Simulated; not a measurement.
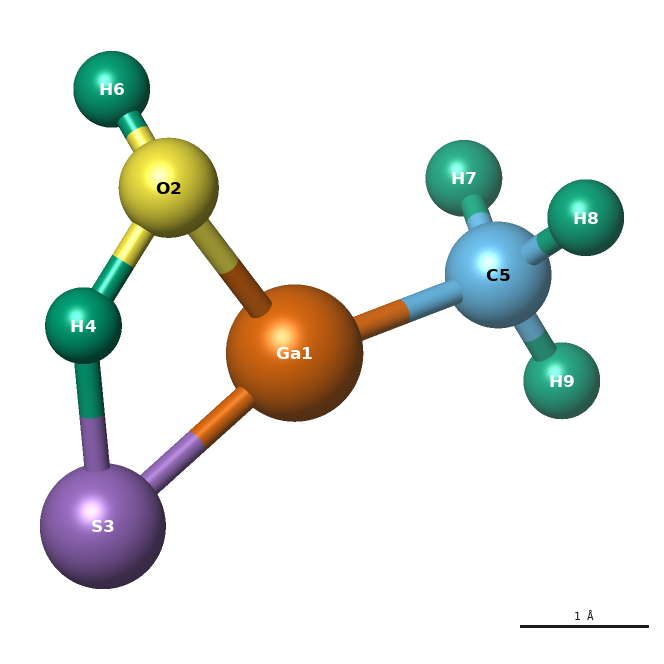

Orthographic view with a scale bar. Computed geometry: PBE0-D4/def2-TZVP saddle-point search.

Write Cartesian coordinates in Å in the frame of the picture: x to the right, y up, z towards the viewer, origin at the mean of the atomic positions.

```xyz
9
CH5GaOS
Ga  -0.19  -0.56   0.07
O   -1.18   0.73   1.16
S   -1.69  -1.91   0.69
H   -1.84  -0.35   1.21
C    1.40   0.05  -0.85
H   -1.62   1.50   0.80
H    1.13   0.81  -1.59
H    2.09   0.50  -0.13
H    1.90  -0.78  -1.36
```

The run behind this (9 atoms in its input) needed 32 s of wall time on 4 threads of AMD EPYC. The host was shared with other jobs. The program was a development build.
